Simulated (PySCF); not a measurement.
# C5H5N5Pt (+2): ligand-field states

What do calculations give for the ligand-field states of C5H5N5Pt (+2)?

Computed with PySCF 2.14.0 and routines of our own; the level stands in each step. Atoms count from 0.

## 1. The starting structure

16 atoms, charge 2, states of the metal's open shell are computed; geometry from: model geometry, bond lengths from ionic radii.

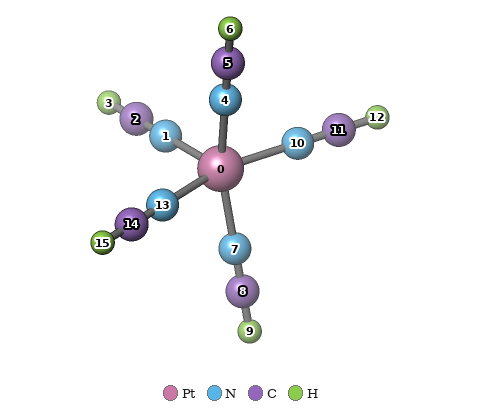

The starting geometry (platinum pink, nitrogen blue, carbon purple, hydrogen green); sticks join atoms by distance alone.

## 2. Ligand-field states: state-averaged CASSCF

Job settings and geometry (Å):

```
{"job": {"kind": "lf", "basis": {"metal": "x2c-TZVPall", "ligand": "x2c-SVPall"}, "nevpt": true}, "charge": 2, "metal": "Pt", "open_shell": "d8"}
Pt     0.000000     0.000000     0.000000
N      0.000000     0.000000     2.160000
C      0.000000     0.000000     3.310000
H      0.000000     0.000000     4.390000
N      2.127185     0.000000    -0.375080
C      3.259714     0.000000    -0.574775
H      4.323306     0.000000    -0.762315
N     -2.127185     0.000000    -0.375080
C     -3.259714     0.000000    -0.574775
H     -4.323306     0.000000    -0.762315
N      0.000000     2.127185    -0.375080
C      0.000000     3.259714    -0.574775
H      0.000000     4.323306    -0.762315
N     -0.000000    -2.127185    -0.375080
C     -0.000000    -3.259714    -0.574775
H     -0.000000    -4.323306    -0.762315
```

Level: state-averaged CASSCF of the metal d shell, SC-NEVPT2 on the averaged canonical orbitals, state-interaction spin-orbit coupling.

The run is started by

```
$ OMP_NUM_THREADS=1 python lf_run.py task.json out
```

One launch serves the whole session: the jobs run in the order shown.

The program printed:

```text
basis functions 246, electrons 146, active (8e, 5o)
stage 1: DIIS on the effective Fock matrix, level shift 0.30
cycle   1  E = -18874.7086563803  dE = -1.887e+04  max|g| = 1.976e+00
cycle   2  E = -18876.1220563412  dE = -1.413e+00  max|g| = 8.507e-01
cycle   3  E = -18875.8515422730  dE =  2.705e-01  max|g| = 5.866e-01
cycle   4  E = -18876.5708954265  dE = -7.194e-01  max|g| = 1.197e-01
cycle   5  E = -18876.6875763250  dE = -1.167e-01  max|g| = 3.438e-02
cycle   6  E = -18876.6919544817  dE = -4.378e-03  max|g| = 1.209e-02
cycle   7  E = -18876.6923799345  dE = -4.255e-04  max|g| = 6.849e-03
cycle   8  E = -18876.6926490086  dE = -2.691e-04  max|g| = 3.626e-03
cycle   9  E = -18876.6927034864  dE = -5.448e-05  max|g| = 2.349e-03
cycle  10  E = -18876.6927141931  dE = -1.071e-05  max|g| = 1.196e-03
cycle  11  E = -18876.6927163897  dE = -2.197e-06  max|g| = 4.666e-04
cycle  12  E = -18876.6927167829  dE = -3.932e-07  max|g| = 3.969e-04
cycle  13  E = -18876.6927174326  dE = -6.496e-07  max|g| = 2.106e-04
cycle  14  E = -18876.6927176427  dE = -2.102e-07  max|g| = 1.259e-04
cycle  15  E = -18876.6927176946  dE = -5.187e-08  max|g| = 7.935e-05
cycle  16  E = -18876.6927177183  dE = -2.371e-08  max|g| = 5.206e-05
cycle  17  E = -18876.6927177253  dE = -6.952e-09  max|g| = 3.869e-05
cycle  18  E = -18876.6927177290  dE = -3.754e-09  max|g| = 2.893e-05
cycle  19  E = -18876.6927177311  dE = -2.092e-09  max|g| = 2.226e-05
cycle  20  E = -18876.6927177323  dE = -1.171e-09  max|g| = 1.662e-05
cycle  21  E = -18876.6927177329  dE = -6.585e-10  max|g| = 1.339e-05
cycle  22  E = -18876.6927177334  dE = -4.984e-10  max|g| = 9.193e-06
converged average energy = -18876.6927177334

 mult deg   label        CASSCF/cm-1   NEVPT2/cm-1
   1   1   1A1                 0.0           0.0
   3   1   3B1             -3016.3        1540.2
   1   1   1B1              7065.9        9717.7
   3   2   3E               8036.0       13906.7
   3   1   3A2             14891.7       19940.1
   1   2   1E              18970.9       23050.4
   1   1   1A2             21879.2       26063.6
   3   1   3B2             20399.6       28529.7
   1   1   1A1             28364.8       31995.8
   3   2   3E              24916.6       32450.1
   1   1   1B2             30058.2       36702.9
   1   2   1E              34558.8       40228.9
   3   1   3A2             32930.9       40966.1
   3   2   3E              34662.3       42098.8
   1   1   1B1             42926.4       50311.3
   1   1   1B2             43351.4       50703.4
   1   2   1E              43411.6       51230.2
   1   1   1A1             43387.6       51343.0
   1   1   1A1             62453.8       66112.3

spin-orbit levels / cm-1
      0.00  x1  1A1 0.89 3E 0.06 3A2 0.05
   1603.77  x1  3B1 0.88 3E 0.10
   1774.73  x2  3B1 0.90 3E 0.06
   8730.26  x1  1B1 0.78 3E 0.17 3B2 0.03
  12136.51  x1  3E 0.79 3A2 0.16
  12383.28  x1  3E 0.92 1A2 0.05
  14666.63  x2  3E 0.69 3A2 0.15 1E 0.10
  19363.70  x1  3E 0.85 3B1 0.10
  19816.33  x1  3E 0.77 1B1 0.16 3E 0.07
  22695.09  x2  3A2 0.65 3E 0.22 1E 0.06
  23353.02  x1  3A2 0.67 3E 0.11 3E 0.09
  25673.47  x2  1E 0.73 3A2 0.13 3B2 0.05
  27246.24  x1  3B2 0.59 3E 0.35 3E 0.03
  28057.01  x2  3B2 0.57 3E 0.26 3A2 0.05
  28563.07  x1  1A1 0.45 3E 0.39 3A2 0.06
  28741.19  x1  1A2 0.89 3E 0.06 3E 0.04
  32836.40  x1  3E 0.51 1B2 0.24 3E 0.21
  35940.41  x1  3E 0.92 1A2 0.06
  35941.90  x2  3E 0.47 3B2 0.32 3A2 0.13
  36771.62  x1  3E 0.44 1B2 0.42 3E 0.13
  37110.07  x1  3E 0.45 3B2 0.31 3E 0.12
  38543.78  x1  1A1 0.43 3E 0.22 3A2 0.20
  41863.04  x2  1E 0.56 3E 0.20 3A2 0.19
  43499.13  x1  3E 0.62 3E 0.12 1A1 0.11
  45144.73  x2  3E 0.75 3A2 0.19
  45250.84  x1  3A2 0.64 3E 0.17 3E 0.10
  45276.57  x1  3E 0.96
  46248.39  x1  3E 0.85 3B2 0.06 3E 0.04
  47116.76  x2  3A2 0.37 1E 0.32 1E 0.12
  48596.58  x1  3E 0.50 1B2 0.28 1B2 0.19
```

It took 47 s on 1 thread of Arm Neoverse V2, shared host; peak memory 0.74 GiB.

Warnings kept with the result: strongly covalent, metal-shell active space is small for this complex.

In short:

```csv
quantity,value
spin-orbit constant ζ,4184 cm⁻¹
```

Powder susceptibility:

```csv
T (K),χT (cm³ K/mol),μ(eff)
2,0.000,0.04
5,0.001,0.06
10,0.001,0.09
20,0.002,0.13
30,0.003,0.15
50,0.005,0.20
75,0.007,0.24
100,0.010,0.28
150,0.015,0.35
200,0.020,0.40
250,0.025,0.45
300,0.031,0.50
```

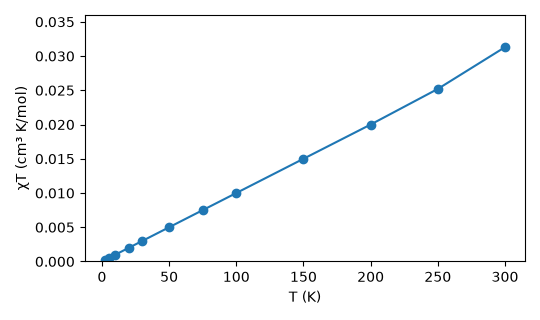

χT against temperature.

## 3. Ligand-field states: state-averaged CASSCF (apical angle at 90°)

Job settings and geometry (Å):

```
{"job": {"kind": "lf", "basis": {"metal": "x2c-TZVPall", "ligand": "x2c-SVPall"}, "nevpt": true, "reuse": true}, "charge": 2, "metal": "Pt", "open_shell": "d8"}
Pt     0.000000     0.000000     0.000000
N      0.000000     0.000000     2.160000
C      0.000000     0.000000     3.310000
H      0.000000     0.000000     4.390000
N      2.160000     0.000000     0.000000
C      3.310000     0.000000     0.000000
H      4.390000     0.000000     0.000000
N     -2.160000     0.000000     0.000000
C     -3.310000     0.000000     0.000000
H     -4.390000     0.000000     0.000000
N      0.000000     2.160000     0.000000
C      0.000000     3.310000     0.000000
H      0.000000     4.390000     0.000000
N     -0.000000    -2.160000     0.000000
C     -0.000000    -3.310000     0.000000
H     -0.000000    -4.390000     0.000000
```

Method: state-averaged CASSCF of the metal d shell, SC-NEVPT2 on the averaged canonical orbitals, state-interaction spin-orbit coupling.

The program printed:

```text
basis functions 246, electrons 146, active (8e, 5o)
start from the orbitals of the previous structure
stage 1: DIIS on the effective Fock matrix, level shift 0.30
cycle   1  E = -18865.6824301272  dE = -1.887e+04  max|g| = 1.010e+02
cycle   2  E = -18875.6469457365  dE = -9.965e+00  max|g| = 6.533e-01
cycle   3  E = -18876.5198634722  dE = -8.729e-01  max|g| = 2.555e-01
cycle   4  E = -18876.6427981006  dE = -1.229e-01  max|g| = 9.302e-02
cycle   5  E = -18876.6716884541  dE = -2.889e-02  max|g| = 4.740e-02
cycle   6  E = -18876.6779983488  dE = -6.310e-03  max|g| = 3.021e-02
cycle   7  E = -18876.6795946204  dE = -1.596e-03  max|g| = 1.875e-02
cycle   8  E = -18876.6801430150  dE = -5.484e-04  max|g| = 1.050e-02
cycle   9  E = -18876.6803099630  dE = -1.669e-04  max|g| = 5.888e-03
cycle  10  E = -18876.6803585038  dE = -4.854e-05  max|g| = 2.930e-03
cycle  11  E = -18876.6803755747  dE = -1.707e-05  max|g| = 1.468e-03
cycle  12  E = -18876.6803808683  dE = -5.294e-06  max|g| = 9.527e-04
cycle  13  E = -18876.6803827924  dE = -1.924e-06  max|g| = 5.924e-04
cycle  14  E = -18876.6803836306  dE = -8.382e-07  max|g| = 3.486e-04
cycle  15  E = -18876.6803839360  dE = -3.054e-07  max|g| = 1.874e-04
cycle  16  E = -18876.6803840366  dE = -1.007e-07  max|g| = 1.075e-04
cycle  17  E = -18876.6803840653  dE = -2.869e-08  max|g| = 5.048e-05
cycle  18  E = -18876.6803840716  dE = -6.326e-09  max|g| = 2.570e-05
cycle  19  E = -18876.6803840739  dE = -2.259e-09  max|g| = 1.220e-05
cycle  20  E = -18876.6803840744  dE = -4.875e-10  max|g| = 5.548e-06
converged average energy = -18876.6803840744

 mult deg   label        CASSCF/cm-1   NEVPT2/cm-1
   1   1   1A1                 0.0           0.0
   3   1   3B1             -3923.0         540.2
   1   1   1B1              5705.1        8343.3
   3   2   3E               9964.0       16121.8
   3   1   3A2             16101.8       21113.5
   1   2   1E              20920.3       25311.7
   1   1   1A2             22901.5       27186.1
   3   1   3B2             20780.9       28822.2
   1   1   1A1             27625.0       30749.0
   3   2   3E              26599.2       34058.1
   1   1   1B2             29819.5       36481.2
   1   2   1E              36374.1       42150.8
   3   2   3E              37485.0       45444.8
   3   1   3A2             36876.4       45615.1
   1   1   1A1             46209.8       54463.6
   1   2   1E              46566.9       54732.8
   1   1   1B1             47171.2       55127.5
   1   1   1B2             47618.7       55545.5
   1   1   1A1             65859.9       70031.8

spin-orbit levels / cm-1
      0.00  x1  1A1 0.90 3E 0.05 3A2 0.05
    679.27  x1  3B1 0.91 3E 0.08
    817.68  x2  3B1 0.92 3E 0.04
   7719.38  x1  1B1 0.85 3E 0.11
  14092.46  x1  3E 0.79 3A2 0.18
  14484.94  x1  3E 0.91 1A2 0.05
  16509.11  x2  3E 0.68 3A2 0.19 1E 0.09
  21143.57  x1  3E 0.87 3B1 0.07
  21376.45  x1  3E 0.83 1B1 0.10 3E 0.06
  24013.96  x2  3A2 0.67 3E 0.25 1E 0.03
  24612.88  x1  3A2 0.66 3E 0.11 3E 0.10
  27719.53  x2  1E 0.69 3B2 0.14 3A2 0.07
  27969.59  x1  3B2 0.65 3E 0.29 3E 0.04
  28411.54  x1  1A1 0.58 3E 0.30 3A2 0.06
  28770.82  x2  3B2 0.55 3E 0.20 1E 0.11
  29829.27  x1  1A2 0.89 3E 0.07
  33807.06  x1  3E 0.46 1B2 0.33 3E 0.17
  37163.00  x2  3E 0.60 3B2 0.25 3A2 0.09
  37499.01  x1  3E 0.94 1A2 0.04
  37798.66  x1  3E 0.49 1B2 0.43 3E 0.07
  38087.15  x1  3E 0.54 3B2 0.27 3E 0.08
  39476.01  x1  3E 0.41 1A1 0.36 3A2 0.13
  44022.11  x2  1E 0.72 3E 0.13 3A2 0.12
  46179.50  x1  3E 0.71 1A1 0.10 3E 0.08
  48239.45  x1  3E 0.97
  48410.79  x2  3E 0.81 3A2 0.14
  49404.73  x1  3A2 0.70 3E 0.14 1A1 0.07
  49534.67  x1  3E 0.89 3B2 0.05
  50529.19  x2  3A2 0.55 1E 0.20 1E 0.13
  51120.46  x1  3E 0.64 1B2 0.20 1B2 0.13
```

It took 35 s on 1 thread of Arm Neoverse V2, shared host; peak memory 0.73 GiB.

Warnings kept with the result: strongly covalent, metal-shell active space is small for this complex.

Key values:

```csv
quantity,value
spin-orbit constant ζ,4226 cm⁻¹
```

Powder susceptibility:

```csv
T (K),χT (cm³ K/mol),μ(eff)
2,0.000,0.04
20,0.002,0.14
100,0.012,0.31
300,0.146,1.08
```

## 4. Ligand-field states: state-averaged CASSCF (apical angle at 95°)

Job settings and geometry (Å):

```
{"job": {"kind": "lf", "basis": {"metal": "x2c-TZVPall", "ligand": "x2c-SVPall"}, "nevpt": true, "reuse": true}, "charge": 2, "metal": "Pt", "open_shell": "d8"}
Pt     0.000000     0.000000     0.000000
N      0.000000     0.000000     2.160000
C      0.000000     0.000000     3.310000
H      0.000000     0.000000     4.390000
N      2.151781     0.000000    -0.188256
C      3.297404     0.000000    -0.288486
H      4.373295     0.000000    -0.382614
N     -2.151781     0.000000    -0.188256
C     -3.297404     0.000000    -0.288486
H     -4.373295     0.000000    -0.382614
N      0.000000     2.151781    -0.188256
C      0.000000     3.297404    -0.288486
H      0.000000     4.373295    -0.382614
N     -0.000000    -2.151781    -0.188256
C     -0.000000    -3.297404    -0.288486
H     -0.000000    -4.373295    -0.382614
```

Method: state-averaged CASSCF of the metal d shell, SC-NEVPT2 on the averaged canonical orbitals, state-interaction spin-orbit coupling.

The program printed:

```text
basis functions 246, electrons 146, active (8e, 5o)
start from the orbitals of the previous structure
stage 1: DIIS on the effective Fock matrix, level shift 0.30
cycle   1  E = -18871.7863619550  dE = -1.887e+04  max|g| = 8.273e+01
cycle   2  E = -18876.2851170624  dE = -4.499e+00  max|g| = 5.674e-01
cycle   3  E = -18876.6347589345  dE = -3.496e-01  max|g| = 2.123e-01
cycle   4  E = -18876.6795214851  dE = -4.476e-02  max|g| = 7.294e-02
cycle   5  E = -18876.6861986673  dE = -6.677e-03  max|g| = 3.337e-02
cycle   6  E = -18876.6875518294  dE = -1.353e-03  max|g| = 1.356e-02
cycle   7  E = -18876.6878467290  dE = -2.949e-04  max|g| = 7.726e-03
cycle   8  E = -18876.6879351543  dE = -8.843e-05  max|g| = 4.275e-03
cycle   9  E = -18876.6879588110  dE = -2.366e-05  max|g| = 2.280e-03
cycle  10  E = -18876.6879653207  dE = -6.510e-06  max|g| = 1.157e-03
cycle  11  E = -18876.6879678774  dE = -2.557e-06  max|g| = 5.165e-04
cycle  12  E = -18876.6879682969  dE = -4.195e-07  max|g| = 2.113e-04
cycle  13  E = -18876.6879684224  dE = -1.255e-07  max|g| = 1.474e-04
cycle  14  E = -18876.6879684659  dE = -4.354e-08  max|g| = 9.601e-05
cycle  15  E = -18876.6879684852  dE = -1.932e-08  max|g| = 5.617e-05
cycle  16  E = -18876.6879684925  dE = -7.269e-09  max|g| = 3.248e-05
cycle  17  E = -18876.6879684955  dE = -2.939e-09  max|g| = 1.864e-05
cycle  18  E = -18876.6879684963  dE = -8.949e-10  max|g| = 9.910e-06
converged average energy = -18876.6879684963

 mult deg   label        CASSCF/cm-1   NEVPT2/cm-1
   1   1   1A1                 0.0           0.0
   3   1   3B1             -3367.8        1180.3
   1   1   1B1              6435.9        9121.0
   3   2   3E               9482.8       15572.8
   3   1   3A2             15784.0       20816.5
   1   2   1E              20411.7       24735.2
   1   1   1A2             22624.6       26896.4
   3   1   3B2             20988.3       29123.3
   1   1   1A1             28362.9       31763.9
   3   2   3E              26420.2       33993.4
   1   1   1B2             30280.6       36989.5
   1   2   1E              36140.2       41955.6
   3   1   3A2             35854.6       44421.0
   3   2   3E              36789.4       44609.1
   1   1   1A1             45478.4       53686.9
   1   2   1E              45740.0       53838.6
   1   1   1B1             46058.0       53875.9
   1   1   1B2             46490.0       54275.7
   1   1   1A1             64957.0       68991.3

spin-orbit levels / cm-1
      0.00  x1  1A1 0.90 3E 0.05 3A2 0.05
   1288.20  x1  3B1 0.90 3E 0.08
   1436.13  x2  3B1 0.91 3E 0.05
   8379.49  x1  1B1 0.83 3E 0.13
  13601.51  x1  3E 0.79 3A2 0.17
  13951.54  x1  3E 0.91 1A2 0.05
  16058.15  x2  3E 0.68 3A2 0.18 1E 0.09
  20735.72  x1  3E 0.87 3B1 0.08
  21045.16  x1  3E 0.81 1B1 0.12 3E 0.06
  23678.34  x2  3A2 0.67 3E 0.24 1E 0.04
  24324.53  x1  3A2 0.68 3E 0.11 3E 0.09
  27241.99  x2  1E 0.75 3A2 0.10 3B2 0.06
  28131.51  x1  3B2 0.64 3E 0.31 3E 0.03
  28895.14  x2  3B2 0.60 3E 0.23 3A2 0.04
  29003.82  x1  1A1 0.54 3E 0.35 3A2 0.05
  29555.09  x1  1A2 0.90 3E 0.07
  33939.64  x1  3E 0.48 1B2 0.30 3E 0.19
  37185.52  x2  3E 0.56 3B2 0.27 3A2 0.10
  37409.84  x1  3E 0.93 1A2 0.04
  37879.07  x1  3E 0.47 1B2 0.43 3E 0.08
  38178.30  x1  3E 0.52 3B2 0.28 3E 0.10
  39617.45  x1  1A1 0.39 3E 0.34 3A2 0.15
  43739.58  x2  1E 0.67 3E 0.15 3A2 0.14
  45570.26  x1  3E 0.69 1A1 0.10 3E 0.09
  47522.51  x1  3E 0.96
  47597.39  x2  3E 0.80 3A2 0.15
  48329.89  x1  3A2 0.69 3E 0.14 3E 0.07
  48687.39  x1  3E 0.88 3B2 0.05
  49684.33  x2  3A2 0.50 1E 0.24 1E 0.12
  50515.81  x1  3E 0.60 1B2 0.23 1B2 0.14
```

Wall time 33 s (1 thread of Arm Neoverse V2, shared host); peak memory 0.75 GiB.

Warnings kept with the result: strongly covalent, metal-shell active space is small for this complex.

From this job:

```csv
quantity,value
spin-orbit constant ζ,4206 cm⁻¹
```

Powder susceptibility:

```csv
T (K),χT (cm³ K/mol),μ(eff)
2,0.000,0.04
20,0.002,0.12
100,0.009,0.28
300,0.035,0.53
```

## 5. Ligand-field states: state-averaged CASSCF (apical angle at 105°)

Job settings and geometry (Å):

```
{"job": {"kind": "lf", "basis": {"metal": "x2c-TZVPall", "ligand": "x2c-SVPall"}, "nevpt": true, "reuse": true}, "charge": 2, "metal": "Pt", "open_shell": "d8"}
Pt     0.000000     0.000000     0.000000
N      0.000000     0.000000     2.160000
C      0.000000     0.000000     3.310000
H      0.000000     0.000000     4.390000
N      2.086400     0.000000    -0.559049
C      3.197214     0.000000    -0.856691
H      4.240414     0.000000    -1.136216
N     -2.086400     0.000000    -0.559049
C     -3.197214     0.000000    -0.856691
H     -4.240414     0.000000    -1.136216
N      0.000000     2.086400    -0.559049
C      0.000000     3.197214    -0.856691
H      0.000000     4.240414    -1.136216
N     -0.000000    -2.086400    -0.559049
C     -0.000000    -3.197214    -0.856691
H     -0.000000    -4.240414    -1.136216
```

With the program's defaults for keys left out, this is: state-averaged CASSCF of the metal d shell, SC-NEVPT2 on the averaged canonical orbitals, state-interaction spin-orbit coupling.

The program printed:

```text
basis functions 246, electrons 146, active (8e, 5o)
start from the orbitals of the previous structure
stage 1: DIIS on the effective Fock matrix, level shift 0.30
cycle   1  E = -18866.2629925825  dE = -1.887e+04  max|g| = 7.757e+01
cycle   2  E = -18875.6730964624  dE = -9.410e+00  max|g| = 8.041e-01
cycle   3  E = -18876.5429820544  dE = -8.699e-01  max|g| = 2.584e-01
cycle   4  E = -18876.6607342717  dE = -1.178e-01  max|g| = 1.230e-01
cycle   5  E = -18876.6866189020  dE = -2.588e-02  max|g| = 6.060e-02
cycle   6  E = -18876.6923336283  dE = -5.715e-03  max|g| = 2.907e-02
cycle   7  E = -18876.6939721619  dE = -1.639e-03  max|g| = 1.745e-02
cycle   8  E = -18876.6944726260  dE = -5.005e-04  max|g| = 9.592e-03
cycle   9  E = -18876.6946278662  dE = -1.552e-04  max|g| = 5.409e-03
cycle  10  E = -18876.6946674474  dE = -3.958e-05  max|g| = 2.782e-03
cycle  11  E = -18876.6946885352  dE = -2.109e-05  max|g| = 1.593e-03
cycle  12  E = -18876.6946939064  dE = -5.371e-06  max|g| = 9.186e-04
cycle  13  E = -18876.6946957092  dE = -1.803e-06  max|g| = 6.245e-04
cycle  14  E = -18876.6946965460  dE = -8.368e-07  max|g| = 3.691e-04
cycle  15  E = -18876.6946968603  dE = -3.144e-07  max|g| = 2.034e-04
cycle  16  E = -18876.6946969971  dE = -1.367e-07  max|g| = 1.231e-04
cycle  17  E = -18876.6946970344  dE = -3.735e-08  max|g| = 5.809e-05
cycle  18  E = -18876.6946970440  dE = -9.597e-09  max|g| = 3.046e-05
cycle  19  E = -18876.6946970468  dE = -2.761e-09  max|g| = 1.580e-05
cycle  20  E = -18876.6946970481  dE = -1.342e-09  max|g| = 6.275e-06
converged average energy = -18876.6946970481

 mult deg   label        CASSCF/cm-1   NEVPT2/cm-1
   1   1   1A1                 0.0           0.0
   3   1   3B1             -2862.8        1637.3
   1   1   1B1              7593.5       10147.9
   3   2   3E               5773.6       11281.8
   3   1   3A2             13443.7       18542.3
   1   2   1E              16729.0       20411.7
   1   1   1A2             20743.6       24766.9
   3   1   3B2             19107.9       27143.8
   3   2   3E              22234.1       29598.7
   1   1   1A1             27625.1       31453.9
   3   1   3A2             28473.2       35610.3
   1   1   1B2             29179.3       35659.1
   1   2   1E              31822.9       37193.3
   3   2   3E              31342.7       38169.7
   1   1   1B1             38094.9       44783.7
   1   1   1B2             38582.2       45245.8
   1   2   1E              39823.9       47163.2
   1   1   1A1             40035.6       47477.6
   1   1   1A1             58767.9       61897.2

spin-orbit levels / cm-1
      0.00  x1  1A1 0.86 3E 0.09 3A2 0.05
   1635.60  x1  3B1 0.85 3E 0.13
   1847.42  x2  3B1 0.87 3E 0.09
   8677.35  x1  1B1 0.69 3E 0.26 3B2 0.03
   9885.35  x1  3E 0.78 3A2 0.16 1A1 0.04
   9960.70  x1  3E 0.92 1A2 0.04
  12507.30  x2  3E 0.69 3A2 0.13 1E 0.11
  17256.24  x1  3E 0.82 3B1 0.13
  18005.36  x1  3E 0.68 1B1 0.24 3E 0.08
  21147.42  x2  3A2 0.57 3E 0.20 1E 0.12
  21719.42  x1  3A2 0.62 3E 0.17 1A1 0.08
  23189.50  x2  1E 0.64 3A2 0.19 3A2 0.05
  25391.37  x1  3B2 0.53 3E 0.40 1B1 0.04
  26342.40  x2  3B2 0.47 3E 0.30 3A2 0.09
  27104.99  x1  3E 0.39 1A1 0.33 3A2 0.11
  27469.48  x1  1A2 0.85 3E 0.07 3E 0.06
  30566.12  x1  3E 0.53 3E 0.25 1B2 0.18
  33333.30  x1  3E 0.88 1A2 0.10
  33645.43  x2  3B2 0.40 3E 0.32 3A2 0.20
  34513.78  x1  3E 0.42 1B2 0.37 3E 0.19
  35100.95  x1  3B2 0.35 3E 0.34 3E 0.17
  36292.60  x1  1A1 0.39 3A2 0.32 3E 0.18
  38550.07  x2  1E 0.39 3E 0.29 3A2 0.26
  40425.96  x1  3E 0.67 1A1 0.17 1A1 0.06
  40649.87  x1  3A2 0.49 3E 0.26 1A1 0.09
  41335.75  x2  3E 0.69 3A2 0.20 1E 0.08
  41789.34  x1  3E 0.96
  42513.51  x1  3E 0.81 3B2 0.08 1B1 0.05
  43403.57  x2  1E 0.43 3A2 0.21 3E 0.17
  45766.84  x1  1B2 0.34 1B2 0.32 3E 0.31
```

It took 35 s on 1 thread of Arm Neoverse V2, shared host; peak memory 0.74 GiB.

Warnings kept with the result: strongly covalent, metal-shell active space is small for this complex.

In short:

```csv
quantity,value
spin-orbit constant ζ,4162 cm⁻¹
```

Powder susceptibility:

```csv
T (K),χT (cm³ K/mol),μ(eff)
2,0.000,0.04
20,0.003,0.14
100,0.013,0.32
300,0.039,0.56
```

(Part 1 of 2 ends here.)
